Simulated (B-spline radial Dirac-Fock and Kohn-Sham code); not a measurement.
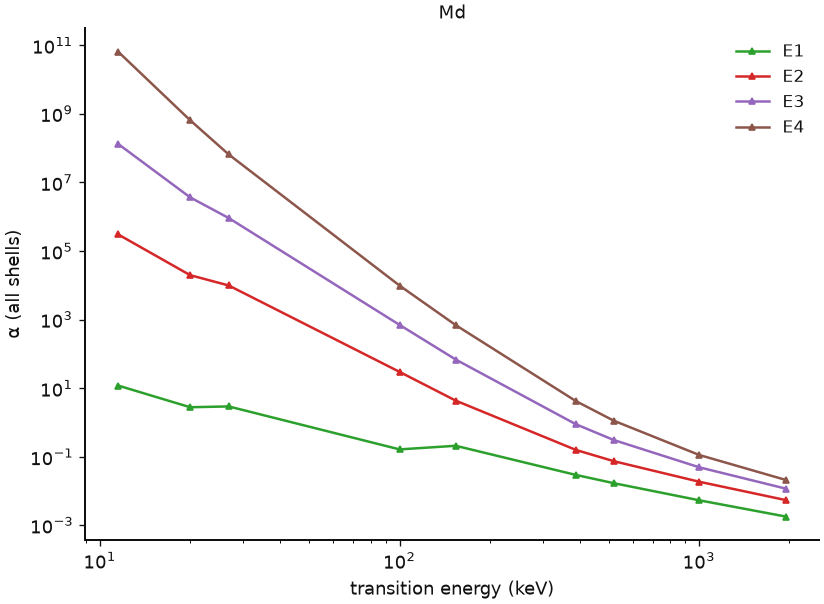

Total internal conversion coefficients against transition energy, at the marked points and joined by straight lines (also across edges). The total sums all shells and leaves out internal pair formation. It refers to mendelevium (Z = 101). Level of theory: a Dirac–Hartree–Slater potential of the neutral atom, no hole, surface-current nucleus; calculated with a radial B-spline solver.

Describe what the figure shows.

E1 goes from 11.9 at 11.5 keV to 0.00179 at 1950 keV; E2 goes from 303000 at 11.5 keV to 0.00540 at 1950 keV; E3 goes from 1.32 × 10⁸ at 11.5 keV to 0.0117 at 1950 keV; E4 goes from 6.46 × 10¹⁰ at 11.5 keV to 0.0209 at 1950 keV.
